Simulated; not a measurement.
```sh
dft run in.yaml --threads 2 --pin off --events-out ev --progress --plain --max-ram 4352MiB
```

```yaml
crystal:
  periodic: [false, false, false]
  atoms:
    - {symbol: C, position_ang: [0.879864, -0.174674, -0.908692]}
    - {symbol: O, position_ang: [-1.570445, 1.009880, -0.339185]}
    - {symbol: Al, position_ang: [2.221147, -0.630804, 0.176421]}
    - {symbol: Al, position_ang: [-0.637181, -0.731090, -0.059359]}
    - {symbol: H, position_ang: [-0.697892, 1.365330, -0.645798]}
    - {symbol: H, position_ang: [-1.929846, 1.569103, 0.358447]}
    - {symbol: H, position_ang: [3.604759, -0.871943, 0.913435]}
    - {symbol: H, position_ang: [-1.778088, -1.650969, 0.543697]}
basis:
  gaussian: {orbitals: def2-TZVPP}
hamiltonian: {xc: {name: B3LYP}, dispersion: d4}
```

Work out the structure from the coordinates.

Formula CH4Al2O. This geometry has C1 symmetry. Coordination, clear cases only: 1 C bent; 1 O trigonal pyramidal; 1 Al T-shaped.

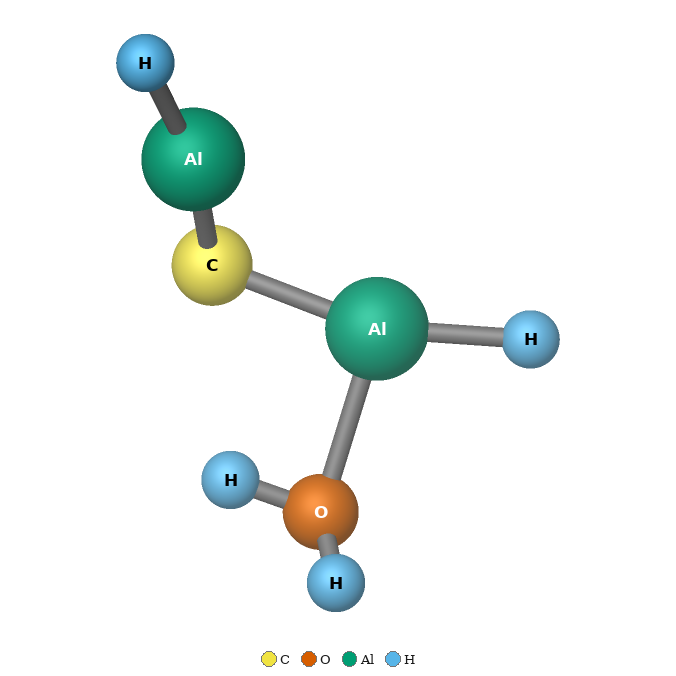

Run time: the B3LYP-D4/def2-TZVPP run behind this (8 atoms in its input) took 3.3 s of wall time on 2 threads of Arm Neoverse V2. The host was shared with other jobs. The program was a development build.
